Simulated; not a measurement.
# Infrared spectrum of KF from first principles

A single layer of KF with a square cell, 2.6 Å from its lowest to its highest nuclei, a = 3.582 Å in the plane. The modes were computed with LDA by linear response (a plane-wave cutoff of 420 eV and 8 × 8 × 1 k-points). Each line is drawn with a width of 10 cm⁻¹, chosen for the plot; the lines are those of transverse modes.

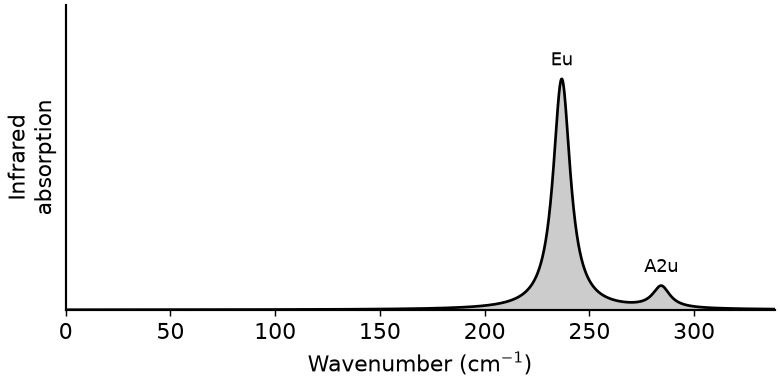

Of the 12 modes at the zone centre three are acoustic. The other 9 lie at six frequencies. In the infrared spectrum the Eu mode at 236.8 cm⁻¹ stands out.

| frequency (cm⁻¹) | modes | symmetry | infrared (strongest = 100) |
| --- | --- | --- | --- |
| 69.3 | 2 | Eg | 0 |
| 161.8 | 1 | A1g | 0 |
| 191.6 | 1 | A1g | 0 |
| 236.8 | 2 | Eu | 100 |
| 239.7 | 2 | Eg | 0 |
| 284.3 | 1 | A2u | 9.4 |

Measured cost: 32 s on 8 threads of Arm Neoverse V1, shared host (DFPT phonons, LDA, KF, 4 atoms, k-mesh 8×8×1, cutoff 420 eV).
